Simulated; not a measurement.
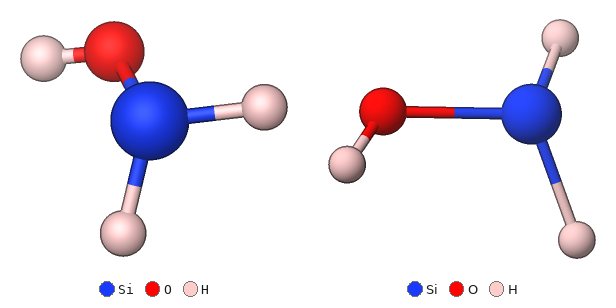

Both panels show the same species.

Charge 0, doublet. Computed geometry: PBE0-D4/def2-TZVP optimisation.

**Count the atoms of each element.**

H₃OSi, 5 atoms: 3 hydrogen, 1 oxygen and 1 silicon.

**What is the point group of this geometry?**

C1.

**How many sets of symmetry-equivalent atoms are there?**

5: 1 Si, 1 O, 1 H, 1 H, 1 H.

The parts below concern this one geometry. Atoms keep their numbers from picture to picture.

**Shape**

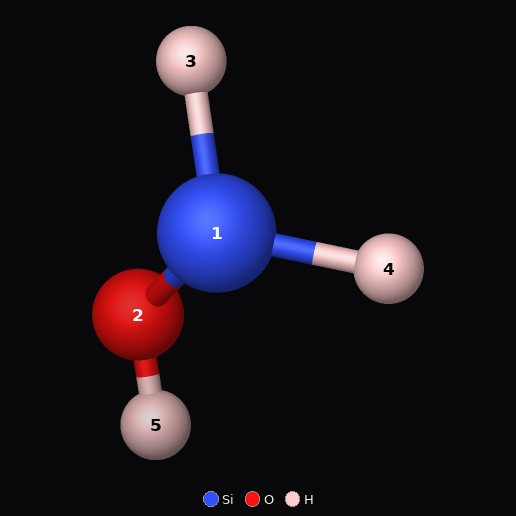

Numbered structure.

Give the bond lengths.

```
  bond  length (Å)
Si1–O2       1.652
Si1–H3       1.487
Si1–H4       1.497
 O2–H5       0.958
```

**Electronic properties**

Properties computed with UKS PBE0-D4/def2-TZVPP.

**Estimate the HOMO energy (Kohn–Sham orbital).**

−5.90 eV.

**Give the ⟨S²⟩ of the determinant at this level.**

0.752.

**Dipole moment**

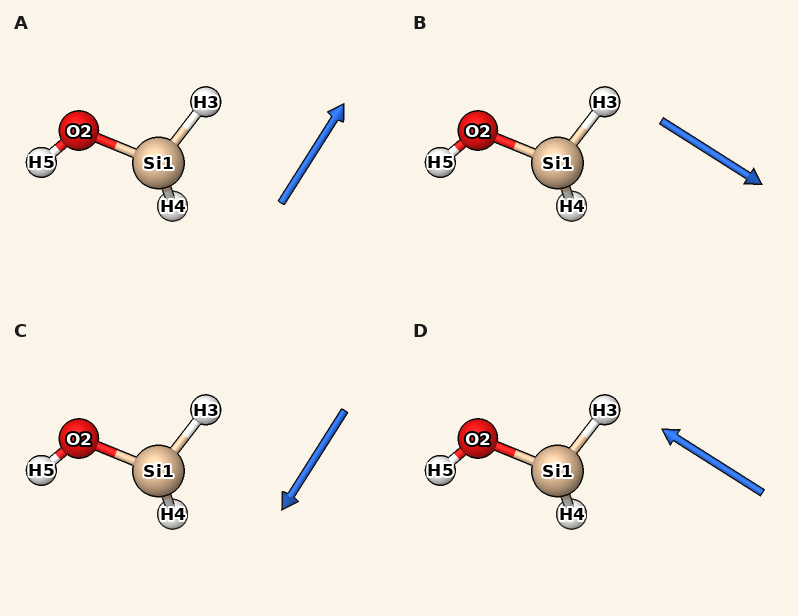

The same molecule four times, each with an arrow. Method: UKS PBE0-D4/def2-TZVP.

**Which arrow points along the dipole moment, from the negative to the positive end?**

C. The dipole moment is 1.37 D; it points from the side of H3 to the side of H5 (the outermost atoms at the two ends).

**Charges**

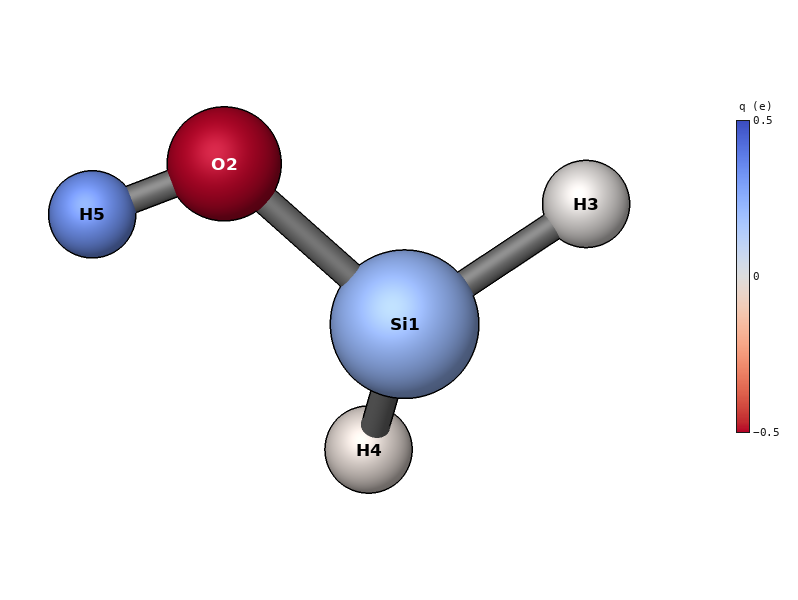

Atoms are coloured by their Mulliken charges. Level of theory: UKS PBE0-D4/def2-TZVP.

**Which atom carries the highest charge (most positive or least negative)?**

H5 (0.33 e).

**And the lowest?**

O2 (−0.50 e).

Give the Mulliken charges atom by atom.

| atom | value (e) |
| --- | --- |
| Si1 | 0.21 |
| O2 | −0.50 |
| H3 | −0.01 |
| H4 | −0.03 |
| H5 | 0.33 |

Mulliken values depend strongly on the basis set and can even reverse the polarity of a bond.

Wall times with 5 atoms in the input: PBE0-D4/def2-TZVPP, 0.75 s; PBE0-D4/def2-TZVP relaxation, 2.5 s; PBE0-D4/def2-TZVP vibrational analysis, 13 s. They ran on 4 threads of Arm Neoverse V1. Launch command: `dft run in.yaml --threads 4 --pin off --events-out ev --progress --plain --max-ram 9574MiB`. Each time covers all that its run computed. The hosts were shared with other jobs. The program was a development build.
